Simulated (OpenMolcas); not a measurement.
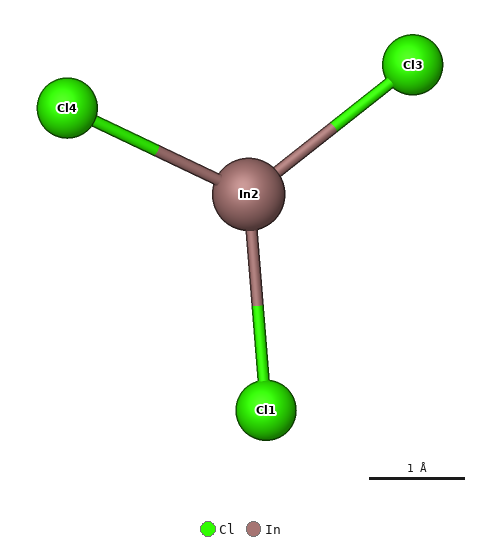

**Figure 1.** The structure (ball-and-stick view, seen at a tilt; atoms are numbered from 1 in the order of the input). Sticks mark near contacts.

# Excited-state calculation, with input and output: InCl3 (part 1 of 4)

System: InCl3, SMILES [Cl][In]([Cl])[Cl].
Method: MC-PDFT (tLSDA)/ANO-R1, sfX2C (OpenMolcas 26.06).

The geometry comes from this level: PBE0-D4/def2-TZVP.

**Input**
```
* Cl3In MC-PDFT
>>> EXPORT MOLCAS_PRINT=2

&gateway
  coord
  4
  angstrom
  Cl      -0.202900       0.521500       2.213600
  In       0.014400      -0.014800      -0.005300
  Cl       1.015900      -1.985200      -0.615300
  Cl      -0.772000       1.418300      -1.613200
  basis=ANO-R1
  group=NoSym
  ricd

&seward
  gridinput
  Grid=UltraFine
  End of Grid

&rasscf
  fileorb=$CurrDir/step2.RasOrb
  spin=1
  nactel=6 0 0
  inactive=47
  ras2=5
  ciroot=5 5 1
  orblisting=Nothing
  orbappear=Compact
  cmsi

&mcpdft
  ksdft=T:LSDA
  mspdft
```

Run on 1 thread of Intel Xeon @ 2.50GHz (Skylake/Cascade Lake), 160 GiB of memory available, shared host.

Launched with:
```bash
export MOLCAS_MEM=1860
pymolcas step4.inp > step4.log
```

**Log**
```
--- Start Module: gateway ---

                                              &GATEWAY

                       available to each process: 1.9 GB of memory, 1 thread

++    Symmetry information:
      ---------------------

                    Character Table for C1

                             E
                    a        1  x, y, xy, Rz, z, xz, Ry, yz, Rx, I
--

++    Basis set information:
      ----------------------

      Basis set label: CL.ANO-R...4S3P1D.

      Electronic valence basis set:
      ------------------
      Associated Effective Charge  17.000000 au
      Associated Actual Charge     17.000000 au
      Nuclear Model: Finite nucleus - Gaussian distribution
        Gaussian exponent, Xi/bohr**(-2):  3.84638E+08

      Shell  nPrim  nBasis  Cartesian Spherical Contaminant
         s      17       4        X
         p      11       3        X
         d       7       1                 X

      Basis set label: IN.ANO-R...6S5P3D1F.

      Electronic valence basis set:
      ------------------
      Associated Effective Charge  49.000000 au
      Associated Actual Charge     49.000000 au
      Nuclear Model: Finite nucleus - Gaussian distribution
        Gaussian exponent, Xi/bohr**(-2):  1.95486E+08

      Shell  nPrim  nBasis  Cartesian Spherical Contaminant
         s      23       6        X
         p      18       5        X
         d      12       3                 X
         f       6       1                 X

      Basis set label: CL.ANO-R...4S3P1D.

      Electronic valence basis set:
      ------------------
      Associated Effective Charge  17.000000 au
      Associated Actual Charge     17.000000 au
      Nuclear Model: Finite nucleus - Gaussian distribution
        Gaussian exponent, Xi/bohr**(-2):  3.84638E+08

      Shell  nPrim  nBasis  Cartesian Spherical Contaminant
         s      17       4        X
         p      11       3        X
         d       7       1                 X
--

++    Molecular structure info:
      -------------------------

                    ************************************************
                    **** Cartesian Coordinates / bohr, angstrom ****
                    ************************************************

     Center  Label                x              y              z                     x              y              z
        1      CL1             -0.383425       0.985492       4.183098             -0.202900       0.521500       2.213600
        2      IN2              0.027212      -0.027968      -0.010016              0.014400      -0.014800      -0.005300
        3      CL3              1.919773      -3.751484      -1.162748              1.015900      -1.985200      -0.615300
        4      CL4             -1.458869       2.680199      -3.048506             -0.772000       1.418300      -1.613200

                    ***************************************
                    *    InterNuclear Distances / bohr    *
                    ***************************************

               1 CL1           2 IN2           3 CL3           4 CL4
    1 CL1      0.000000
    2 IN2      4.333350        0.000000
    3 CL3      7.504781        4.333031        0.000000
    4 CL4      7.504979        4.333016        7.505854        0.000000

                    *******************************************
                    *    InterNuclear Distances / angstrom    *
                    *******************************************

               1 CL1           2 IN2           3 CL3           4 CL4
    1 CL1      0.000000
    2 IN2      2.293110        0.000000
    3 CL3      3.971359        2.292941        0.000000
    4 CL4      3.971464        2.292933        3.971927        0.000000
--

            Nuclear Potential Energy            692.23891425 au

--- Stop Module: gateway /rc=_RC_ALL_IS_WELL_ ---
--- Module gateway spent 10 seconds ---

--- Start Module: seward ---

                                              &SEWARD

                       available to each process: 1.9 GB of memory, 1 thread

               SEWARD will generate:
                  Multipole Moment integrals up to order  2
                  Kinetic Energy integrals
                  Nuclear Attraction integrals (finite nuclei - Gaussian type)
                  One-Electron Hamiltonian integrals
                  Velocity integrals
                  Relativistic X2C integrals
                  Orbital angular momentum around (  0.0266  -0.0283  -0.0097 )
                  Velocity quadrupole around (  0.0266  -0.0283  -0.0097 )
                  Atomic mean-field integrals
                  RI decomposed two-electron repulsion integrals stored Cholesky style
                   - acCD auxiliary basis
                   - CD Threshold:   1.00E-04

                   Integrals are discarded if absolute value <: 1.00E-14
                   Integral cutoff threshold is set to       <: 1.00E-16

            Nuclear Potential Energy            692.23891425 au

      Basis set specifications :
      Symmetry species         a
      Basis functions           97

--- Stop Module: seward /rc=_RC_ALL_IS_WELL_ ---
--- Module seward spent 8 seconds ---

--- Start Module: rasscf ---

                                              &RASSCF

                       available to each process: 1.9 GB of memory, 1 thread

      Header of the ONEINT file:
      --------------------------

      OrdInt status: non-squared

      Cartesian coordinates in angstrom:
      -----------------------------------------------------
      No.  Label        X            Y            Z
      -----------------------------------------------------
       1   CL1       -0.20290000   0.52150000   2.21360000
       2   IN2        0.01440000  -0.01480000  -0.00530000
       3   CL3        1.01590000  -1.98520000  -0.61530000
       4   CL4       -0.77200000   1.41830000  -1.61320000
      -----------------------------------------------------
      Nuclear repulsion energy =  692.23891425

++    Wave function specifications:
      -----------------------------

      Number of closed shell electrons          94
      Number of electrons in active shells       6
      Max number of holes in RAS1 space          0
      Max nr of electrons in RAS3 space          0
      Number of inactive orbitals               47
      Number of active orbitals                  5
      Number of secondary orbitals              45
      Spin quantum number                      0.0
      State symmetry                             1
--

++    Orbital specifications:
      -----------------------

      Symmetry species                           1
                                                 a
      Frozen orbitals                            0
      Inactive orbitals                         47
      Active orbitals                            5
      RAS1 orbitals                              0
      RAS2 orbitals                              5
      RAS3 orbitals                              0
      Secondary orbitals                        45
      Deleted orbitals                           0
      Number of basis functions                 97
--

++    CI expansion specifications:
      ----------------------------

      Number of CSFs                            50
      Number of spin combinations               55
      Number of determinants                   100
      Number of root(s) required                 5
      Root chosen for geometry opt.              5
      CI roots used                              1     2     3     4     5
      weights                                0.200 0.200 0.200 0.200 0.200
      highest root included in the CI            5
      max. size of the explicit Hamiltonian     50
--

++    Optimization specifications:
      ----------------------------

      RASSCF algorithm: LK RI/DF
      Maximum number of macro iterations       200
      Maximum number of SX iterations          100
      Threshold for RASSCF energy            1.000E-08
      Threshold for max MO rotation          1.000E-01
      Threshold for max BLB element          1.000E-04
      Level shift parameter                  5.000E-01
      Make Quasi-Newton update
--

      The MO-coefficients are taken from the file:
      step2.RasOrb
      Title: RASSCF average (pseudo-natural) orbitals

      Total molecular charge    0.00

      ************************************************************************************************************************
      *                                            Wave function control section                                             *
      ************************************************************************************************************************

                                         RASSCF iterations: Energy and convergence statistics
                                         ----------------------------------------------------

          iter iter root      energy       change     param      element    value   shift minimum  type update hh:mm:ss
 Nr of preliminary CI iterations:   1
      Total energies have been shifted. Add                -7000.00 au
        1   1    4    0  -261.06273847    0.00E+00   1.36E-04   50  68 1 -4.61E-06   0.48   0.00    SX    NO    0:00:00
        2   1    4    0  -261.06273847   -1.72E-09   7.67E-05   42  51 1  4.58E-06   0.48   0.00    SX    NO    0:00:00
        3   1    4    0  -261.06273847   -5.15E-10   4.50E-05   44  51 1  4.02E-06   0.48   0.00    SX    NO    0:00:00
        4   1    3    0  -261.06273847   -2.20E-10   2.71E-05   44  51 1  3.54E-06   0.48   0.00    SX    NO    0:00:00
      Convergence after  4 iterations
        5   1    3    0  -261.06273847   -9.46E-11   2.71E-05   44  51 1  2.87E-06   0.48   0.00    SX    NO    0:00:00

    CMS INTERMEDIATE-STATE OPTIMIZATION
     START MATRIX          XMS INTERMEDIATE STATES
     OPT ALGO                               NEWTON
     Q_a-a THRESHOLD                      1.00E-08
     GRAD  THRESHOLD                      1.00E-10
     MAX CYCLES                                100
     MIN CYCLES                                  5
 =======================================================================
      Cycle       Q_a-a        Difference  # Pos.     Largest    Step
                                           Hessian    Gradient   Scaled
 -----------------------------------------------------------------------
         0     36.68753688     0.00E+000      0     0.0000E+000   1.0
         1     36.69434512     6.81E-003      2     6.8071E-002   1.0
         2     36.69597537     1.63E-003      2     3.2601E-002   1.0
         3     36.69607472     9.94E-005      2     2.8983E-003   1.0
         4     36.69645338     3.79E-004      2     5.7914E-003   1.0
         5     36.69797381     1.52E-003      3     1.1541E-002   1.0
         6     36.70414712     6.17E-003      3     2.2739E-002   1.0
         7     36.72979089     2.56E-002      3     4.2507E-002   1.0
         8     36.74643520     1.66E-002      1     5.9161E-002   1E-1
         9     36.75245838     6.02E-003      1     4.4235E-002   1.0
        10     36.75275082     2.92E-004      1     2.0865E-002   1.0
        11     36.75347247     7.22E-004      1     2.1688E-002   1.0
        12     36.75349416     2.17E-005      0     7.7025E-004   1E-1
        13     36.75353898     4.48E-005      0     7.1572E-004   1.0
        14     36.75354922     1.02E-005      0     9.2204E-004   1.0
        15     36.75354933     1.07E-007      0     6.5929E-005   1.0
        16     36.75354933     2.78E-012      0     4.3112E-007   1.0
        17     36.75354933    -1.42E-014      0     2.0373E-011   1.0
    CONVERGENCE REACHED
 =======================================================================

 =======================================================================

           Do_Rotate.txt is found in scratch directory.
           Following properties are for CMS intermediate states.

 =======================================================================

      ************************************************************************************************************************
                                                      Wave function printout:
                       occupation of active orbitals, and spin coupling of open shells (u,d: Spin up or down)
      ************************************************************************************************************************

      Note: transformation to natural orbitals
      has been made, which may change the order of the CSFs.

      printout of CI-coefficients larger than  0.05 for root  1
      energy=   -7261.229714
      conf/sym  11111     Coeff  Weight
             1  22200  -0.93948 0.88262
             4  22u0d  -0.08648 0.00748
            15  u22d0   0.32352 0.10467
            35  02220   0.06430 0.00413

      printout of CI-coefficients larger than  0.05 for root  2
      energy=   -7261.020857
      conf/sym  11111     Coeff  Weight
             7  2u2d0  -0.70616 0.49867
             9  2u20d  -0.70311 0.49436
            29  ud220  -0.05002 0.00250

      printout of CI-coefficients larger than  0.05 for root  3
      energy=   -7261.021293
      conf/sym  11111     Coeff  Weight
             1  22200  -0.13457 0.01811
             2  22ud0   0.70447 0.49628
             4  22u0d   0.65450 0.42837
            15  u22d0  -0.21786 0.04746
            16  u2d20   0.05049 0.00255

      printout of CI-coefficients larger than  0.05 for root  4
      energy=   -7261.021159
      conf/sym  11111     Coeff  Weight
             1  22200   0.13496 0.01821
             2  22ud0   0.70242 0.49339
             4  22u0d  -0.65633 0.43077
            15  u22d0   0.21872 0.04784
            16  u2d20   0.05026 0.00253

      printout of CI-coefficients larger than  0.05 for root  5
      energy=   -7261.020669
      conf/sym  11111     Coeff  Weight
             7  2u2d0   0.70377 0.49530
             9  2u20d  -0.70551 0.49774

      Natural orbitals and occupation numbers for root  1
      sym 1:   1.973805   1.999622   1.999593   0.026649   0.000331

      Natural orbitals and occupation numbers for root  2
      sym 1:   1.998413   1.000000   1.999782   1.000265   0.001539

      Natural orbitals and occupation numbers for root  3
      sym 1:   1.970053   1.999809   1.167546   0.832794   0.029798

      Natural orbitals and occupation numbers for root  4
      sym 1:   1.969711   1.999809   1.168088   0.832253   0.030139

      Natural orbitals and occupation numbers for root  5
      sym 1:   1.998414   1.000000   1.999782   0.001539   1.000266

      ************************************************************************************************************************
      *                                                    Final results                                                     *
      ************************************************************************************************************************

++    Final optimization conditions:
      ------------------------------

      Average CI energy                           -7261.06273847
      RASSCF energy for state  5                  -7261.02066933
      Super-CI energy                                -0.00000000
      RASSCF energy change                           -0.00000000
      Max change in MO coefficients              -2.260E-05
      Max non-diagonal density matrix element     2.713E-05
      Maximum BLB matrix element                  2.874E-06
      (orbital pair  44,  51 in symmetry   1)
      Norm of electronic gradient            1.859E-01
--

      Final state energy(ies):
      ------------------------

::    RASSCF root number  1 Total energy:  -7261.22971419
::    RASSCF root number  2 Total energy:  -7261.02085704
::    RASSCF root number  3 Total energy:  -7261.02129275
::    RASSCF root number  4 Total energy:  -7261.02115904
::    RASSCF root number  5 Total energy:  -7261.02066933
      Von Neumann Entropy (Root   1) =  0.10443

      Mulliken population analysis for root number:  1
      -----------------------------------------------

++    Molecular charges:
      ------------------

      Mulliken charges per centre
      ---------------------------
```

Timing: the OpenMolcas run behind this (4 atoms in its input) needed 34 s of wall time on one thread of Intel Xeon Platinum 8259CL (Skylake/Cascade Lake). The machine was shared with other jobs.
